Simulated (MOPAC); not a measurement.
## Energy and gradient calculation of C2H8AlB

- system: C2H8AlB, SMILES [BH2][Al]([CH3])[CH3]
- method: PM7, closed shell, dispersion built in (MOPAC 23.2.5)

The geometry comes from this level: GFN2-xTB.

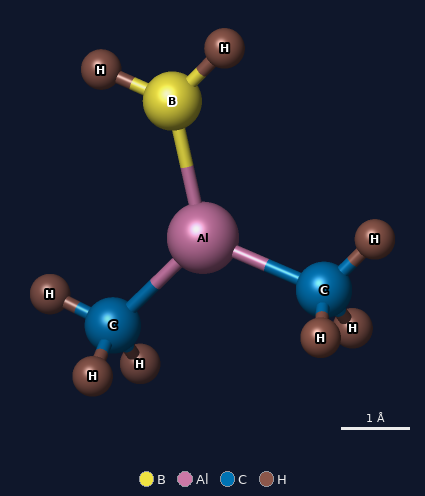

**Figure 1.** The input geometry (ball-and-stick view, seen at a tilt). Sticks mark near contacts.

### Input file (job.mop)
```
PM7 1SCF DISP GRADIENTS BONDS AUX(PRECISION=9) THREADS=1
C2H8AlB, PM7

B -1.050160 1 2.027050 1 -0.220600 1
Al -0.094260 1 0.175600 1 -0.020680 1
C 0.177440 1 -0.696780 1 1.758420 1
C 0.615030 1 -0.837420 1 -1.592530 1
H -1.222230 1 2.557020 1 -1.259730 1
H -1.468540 1 2.638260 1 0.696870 1
H -0.181910 1 -1.733350 1 1.766380 1
H 1.237570 1 -0.754450 1 2.034990 1
H -0.326930 1 -0.188430 1 2.589200 1
H 0.260760 1 -1.875780 1 -1.603570 1
H 1.710090 1 -0.903960 1 -1.584410 1
H 0.343140 1 -0.407760 1 -2.564350 1
```

Hardware: 1 thread of Arm Neoverse N1, 98 GiB of memory available, shared host.

Launch command:
```bash
mopac job.mop
```

### Output
```
MOPAC v23.2.5
PM7 CALCULATION RESULTS

 *  PM7        - The PM7 Hamiltonian to be used
 *  1SCF       - DO 1 SCF AND THEN STOP
 *  THREADS=1  - MULTI-THREADING NOT USED
 *  AUX        - OUTPUT AUXILIARY INFORMATION
 *  GRADIENTS  - ALL GRADIENTS TO BE PRINTED
 *  DISP       - PRINT DISPERSION AND HYDROGEN BOND ENERGIES
 *  BONDS      - FINAL BOND-ORDER MATRIX TO BE PRINTED
PM7 1SCF DISP GRADIENTS BONDS AUX(PRECISION=9) THREADS=1
 C2H8AlB, PM7

   ATOM   CHEMICAL          X               Y               Z
  NUMBER   SYMBOL      (ANGSTROMS)     (ANGSTROMS)     (ANGSTROMS)

     1       B         -1.05016000  *   2.02705000  *  -0.22060000  *
     2      Al         -0.09426000  *   0.17560000  *  -0.02068000  *
     3       C          0.17744000  *  -0.69678000  *   1.75842000  *
     4       C          0.61503000  *  -0.83742000  *  -1.59253000  *
     5       H         -1.22223000  *   2.55702000  *  -1.25973000  *
     6       H         -1.46854000  *   2.63826000  *   0.69687000  *
     7       H         -0.18191000  *  -1.73335000  *   1.76638000  *
     8       H          1.23757000  *  -0.75445000  *   2.03499000  *
     9       H         -0.32693000  *  -0.18843000  *   2.58920000  *
    10       H          0.26076000  *  -1.87578000  *  -1.60357000  *
    11       H          1.71009000  *  -0.90396000  *  -1.58441000  *
    12       H          0.34314000  *  -0.40776000  *  -2.56435000  *

          CARTESIAN COORDINATES

    NO.       ATOM           X           Y           Z

     1         B         -1.0502      2.0271     -0.2206
     2        Al         -0.0943      0.1756     -0.0207
     3         C          0.1774     -0.6968      1.7584
     4         C          0.6150     -0.8374     -1.5925
     5         H         -1.2222      2.5570     -1.2597
     6         H         -1.4685      2.6383      0.6969
     7         H         -0.1819     -1.7334      1.7664
     8         H          1.2376     -0.7545      2.0350
     9         H         -0.3269     -0.1884      2.5892
    10         H          0.2608     -1.8758     -1.6036
    11         H          1.7101     -0.9040     -1.5844
    12         H          0.3431     -0.4078     -2.5644

           Empirical Formula: C2 H8 B Al  =    12 atoms

      MOLECULAR POINT GROUP   :   Cs

      RHF CALCULATION, NO. OF DOUBLY OCCUPIED LEVELS = 11

 -------------------------------------------------------------------------------
 PM7 1SCF DISP GRADIENTS BONDS AUX(PRECISION=9) THREADS=1
 C2H8AlB, PM7

     1SCF WAS SPECIFIED, SO BFGS WAS NOT USED
     SCF FIELD WAS ACHIEVED

                              PM7 CALCULATION

          FINAL HEAT OF FORMATION =         46.51723 KCAL/MOL =     194.62809 KJ/MOL

          TOTAL ENERGY            =     -10909.48510 KCAL/MOL = ELECTRONIC ENERGY + CORE-CORE REPULSION
          ENERGY OF ATOMS         =      10956.75522 KCAL/MOL
                              SUM =         47.27012 KCAL/MOL
          DISPERSION ENERGY       =         -0.75289 KCAL/MOL
                              SUM =         46.51723 KCAL/MOL = FINAL HEAT OF FORMATION

          TOTAL ENERGY            =       -473.08005 EV
          ELECTRONIC ENERGY       =      -1577.12180 EV
          CORE-CORE REPULSION     =       1104.04175 EV
          COSMO AREA              =        134.76 SQUARE ANGSTROMS
          COSMO VOLUME            =        123.80 CUBIC ANGSTROMS

          GRADIENT NORM           =         98.86324          =       28.53936 PER ATOM
          IONIZATION POTENTIAL    =          9.843166 EV
          HOMO LUMO ENERGIES (EV) =         -9.843 -1.043
          NO. OF FILLED LEVELS    =         11
          MOLECULAR WEIGHT        =         69.8767         POINT GROUP:  Cs

          MOLECULAR DIMENSIONS (Angstroms)

            Atom       Atom       Distance
            H    10    H     6     5.35342
            H     5    H     8     4.81229
            H     7    H    11     2.71669

          SCF CALCULATIONS        =          1

          WALL-CLOCK TIME         =      0.023 SECONDS
          COMPUTATION TIME        =      0.024 SECONDS

          LARGEST ATOMIC GRADIENTS

          Atom     Label                     Cartesian Gradients           Cartesian Coordinates       |Gradient|
                                           X          Y          Z        X          Y          Z

             3       C                  -5.975     22.447    -53.521    0.17744   -0.69678    1.75842     58.344
             4       C                 -19.225     26.657     48.145    0.61503   -0.83742   -1.59253     58.293
             1       B                  14.405    -27.975      3.008   -1.05016    2.02705   -0.22060     31.609
             6       H                  -7.418     14.376     -1.875   -1.46854    2.63826    0.69687     16.286
             5       H                  -7.453     14.409     -1.199   -1.22223    2.55702   -1.25973     16.267
            10       H                   6.787     -4.700    -13.055    0.26076   -1.87578   -1.60357     15.446
             7       H                   3.166     -3.521     14.671   -0.18191   -1.73335    1.76638     15.416
             8       H                  -1.454     -6.532     13.417    1.23757   -0.75445    2.03499     14.993
            11       H                   1.964     -7.652    -12.734    1.71009   -0.90396   -1.58441     14.985
             9       H                   3.537     -8.241     10.447   -0.32693   -0.18843    2.58920     13.769

       FINAL  POINT  AND  DERIVATIVES

   PARAMETER     ATOM    TYPE            VALUE        GRADIENT
      1          1  B    CARTESIAN X    -1.050160     14.404795  KCAL/ANGSTROM
      2          1  B    CARTESIAN Y     2.027050    -27.974839  KCAL/ANGSTROM
      3          1  B    CARTESIAN Z    -0.220600      3.007923  KCAL/ANGSTROM
      4          2 Al    CARTESIAN X    -0.094260      5.685558  KCAL/ANGSTROM
      5          2 Al    CARTESIAN Y     0.175600    -10.244026  KCAL/ANGSTROM
      6          2 Al    CARTESIAN Z    -0.020680      1.171763  KCAL/ANGSTROM
      7          3  C    CARTESIAN X     0.177440     -5.974966  KCAL/ANGSTROM
      8          3  C    CARTESIAN Y    -0.696780     22.446899  KCAL/ANGSTROM
      9          3  C    CARTESIAN Z     1.758420    -53.520570  KCAL/ANGSTROM
     10          4  C    CARTESIAN X     0.615030    -19.224709  KCAL/ANGSTROM
     11          4  C    CARTESIAN Y    -0.837420     26.656752  KCAL/ANGSTROM
     12          4  C    CARTESIAN Z    -1.592530     48.145036  KCAL/ANGSTROM
     13          5  H    CARTESIAN X    -1.222230     -7.453129  KCAL/ANGSTROM
     14          5  H    CARTESIAN Y     2.557020     14.408799  KCAL/ANGSTROM
     15          5  H    CARTESIAN Z    -1.259730     -1.198542  KCAL/ANGSTROM
     16          6  H    CARTESIAN X    -1.468540     -7.417673  KCAL/ANGSTROM
     17          6  H    CARTESIAN Y     2.638260     14.376452  KCAL/ANGSTROM
     18          6  H    CARTESIAN Z     0.696870     -1.874750  KCAL/ANGSTROM
     19          7  H    CARTESIAN X    -0.181910      3.165714  KCAL/ANGSTROM
     20          7  H    CARTESIAN Y    -1.733350     -3.521061  KCAL/ANGSTROM
     21          7  H    CARTESIAN Z     1.766380     14.670823  KCAL/ANGSTROM
     22          8  H    CARTESIAN X     1.237570     -1.454068  KCAL/ANGSTROM
     23          8  H    CARTESIAN Y    -0.754450     -6.532360  KCAL/ANGSTROM
     24          8  H    CARTESIAN Z     2.034990     13.416964  KCAL/ANGSTROM
     25          9  H    CARTESIAN X    -0.326930      3.537368  KCAL/ANGSTROM
     26          9  H    CARTESIAN Y    -0.188430     -8.241460  KCAL/ANGSTROM
     27          9  H    CARTESIAN Z     2.589200     10.447132  KCAL/ANGSTROM
     28         10  H    CARTESIAN X     0.260760      6.787000  KCAL/ANGSTROM
     29         10  H    CARTESIAN Y    -1.875780     -4.699652  KCAL/ANGSTROM
     30         10  H    CARTESIAN Z    -1.603570    -13.054954  KCAL/ANGSTROM
     31         11  H    CARTESIAN X     1.710090      1.964197  KCAL/ANGSTROM
     32         11  H    CARTESIAN Y    -0.903960     -7.652353  KCAL/ANGSTROM
     33         11  H    CARTESIAN Z    -1.584410    -12.733759  KCAL/ANGSTROM
     34         12  H    CARTESIAN X     0.343140      5.979913  KCAL/ANGSTROM
     35         12  H    CARTESIAN Y    -0.407760     -9.023149  KCAL/ANGSTROM
     36         12  H    CARTESIAN Z    -2.564350     -8.477065  KCAL/ANGSTROM

   ATOM   CHEMICAL          X               Y               Z
  NUMBER   SYMBOL      (ANGSTROMS)     (ANGSTROMS)     (ANGSTROMS)

     1       B         -1.05016000  *   2.02705000  *  -0.22060000  *
     2      Al         -0.09426000  *   0.17560000  *  -0.02068000  *
     3       C          0.17744000  *  -0.69678000  *   1.75842000  *
     4       C          0.61503000  *  -0.83742000  *  -1.59253000  *
     5       H         -1.22223000  *   2.55702000  *  -1.25973000  *
     6       H         -1.46854000  *   2.63826000  *   0.69687000  *
     7       H         -0.18191000  *  -1.73335000  *   1.76638000  *
     8       H          1.23757000  *  -0.75445000  *   2.03499000  *
     9       H         -0.32693000  *  -0.18843000  *   2.58920000  *
    10       H          0.26076000  *  -1.87578000  *  -1.60357000  *
    11       H          1.71009000  *  -0.90396000  *  -1.58441000  *
    12       H          0.34314000  *  -0.40776000  *  -2.56435000  *

                             CARTESIAN COORDINATES

   1    B       -1.050160000     2.027050000    -0.220600000
   2   Al       -0.094260000     0.175600000    -0.020680000
   3    C        0.177440000    -0.696780000     1.758420000
   4    C        0.615030000    -0.837420000    -1.592530000
   5    H       -1.222230000     2.557020000    -1.259730000
   6    H       -1.468540000     2.638260000     0.696870000
   7    H       -0.181910000    -1.733350000     1.766380000
   8    H        1.237570000    -0.754450000     2.034990000
   9    H       -0.326930000    -0.188430000     2.589200000
  10    H        0.260760000    -1.875780000    -1.603570000
  11    H        1.710090000    -0.903960000    -1.584410000
  12    H        0.343140000    -0.407760000    -2.564350000

           Empirical Formula: C2 H8 B Al  =    12 atoms

      MOLECULAR POINT GROUP   :   Cs

                  EIGENVALUES
 -24.96640 -23.84610 -15.23835 -14.18323 -13.69914 -13.63365 -13.37426 -11.82262
 -11.30516 -11.18806  -9.84317  -1.04341   0.71603   1.58101   2.96345   3.36179
   4.42450   6.01729   6.15069   6.23947   6.35408   7.11403   7.89659   7.92885
  16.17713  16.25590  16.48669  18.96941  19.75174

              NET ATOMIC CHARGES AND DIPOLE CONTRIBUTIONS

  ATOM NO.   TYPE          CHARGE      No. of ELECS.   s-Pop       p-Pop       d-Pop
    1          B          -0.397566        3.3976     0.82365     2.57391
    2         Al           0.875696        2.1243     0.16539     1.12571     0.83320
    3          C          -0.815352        4.8154     1.05066     3.76469
    4          C          -0.815322        4.8153     1.05067     3.76465
    5          H           0.015454        0.9845     0.98455
    6          H           0.015732        0.9843     0.98427
    7          H           0.188637        0.8114     0.81136
    8          H           0.188476        0.8115     0.81152
    9          H           0.183548        0.8165     0.81645
   10          H           0.188729        0.8113     0.81127
   11          H           0.188463        0.8115     0.81154
   12          H           0.183505        0.8165     0.81650
 DIPOLE           X         Y         Z       TOTAL
 POINT-CHG.     1.058    -2.033     0.221     2.302
 HYBRID        -0.468     0.902    -0.098     1.021
 SUM            0.590    -1.131     0.123     1.281

          ATOMIC ORBITAL ELECTRON POPULATIONS

     Atom    s        px        py        pz      x^2-y^2     xz        z^2       yz        xy
    1  B   0.82365   0.32808   1.16622   1.07961
    2 Al   0.16539   0.19651   0.44929   0.47991   0.10317   0.12450   0.22144   0.22057   0.16352
    3  C   1.05066   1.15585   1.21379   1.39505
    4  C   1.05067   1.18912   1.23520   1.34034
    5  H   0.98455
    6  H   0.98427
    7  H   0.81136
    8  H   0.81152
    9  H   0.81645
   10  H   0.81127
   11  H   0.81154
   12  H   0.81650

          BONDING CONTRIBUTION OF EACH M.O.

  2.1902  2.1909  2.2451  2.0800  2.0923  2.0391  2.0117  1.6619  1.8050  1.4599
  1.2756 -0.0630 -0.2157 -0.4990 -1.1941 -1.3287 -2.0055 -1.8266 -1.8774 -1.8859
 -1.9037 -1.6813 -1.8098 -1.7845 -0.7295 -0.3012 -0.1320 -0.8447 -0.9689

            (VALENCIES)   BOND ORDERS

     1  B     (2.637)     5  H 0.907     6  H 0.907     2 Al 0.793     4  C 0.013     3  C 0.013

     2 Al     (3.235)     3  C 0.979     4  C 0.979     1  B 0.793     6  H 0.067     5  H 0.067     8  H 0.062
                         11  H 0.062    10  H 0.061     7  H 0.061     9  H 0.051    12  H 0.051

     3  C     (3.694)     2 Al 0.979     9  H 0.904     7  H 0.893     8  H 0.892     1  B 0.013

     4  C     (3.693)     2 Al 0.979    12  H 0.904    10  H 0.893    11  H 0.892     1  B 0.013

     5  H     (1.000)     1  B 0.907     2 Al 0.067     6  H 0.022

     6  H     (1.000)     1  B 0.907     2 Al 0.067     5  H 0.022

     7  H     (0.964)     3  C 0.893     2 Al 0.061

     8  H     (0.964)     3  C 0.892     2 Al 0.062

     9  H     (0.966)     3  C 0.904     2 Al 0.051

    10  H     (0.964)     4  C 0.893     2 Al 0.061

    11  H     (0.964)     4  C 0.892     2 Al 0.062

    12  H     (0.966)     4  C 0.904     2 Al 0.051

 *                    *
 * JOB ENDED NORMALLY *
 *                    *

 TOTAL JOB TIME:             0.04 SECONDS

 == MOPAC DONE ==
```

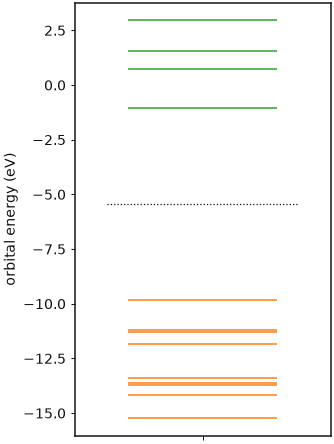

**Figure 2.** Orbital energies near the frontier; the dotted line parts filled from empty levels, and levels within 0.02 eV of each other stand side by side. Highest filled −9.84 eV, lowest empty −1.04 eV, 8.80 eV apart.

### Summary

```csv
quantity,value
outcome,converged
total energy,−17.385371 hartree
dispersion energy,−0.001200 hartree
heat of formation,46.52 kcal/mol
basis functions,29
largest force,2.530 eV/Å
HOMO,−9.84 eV
LUMO,−1.04 eV
dipole moment,1.28 D
peak memory,0.07 GiB
```

### Remarks

MOPAC's energies along a path are heats of formation.
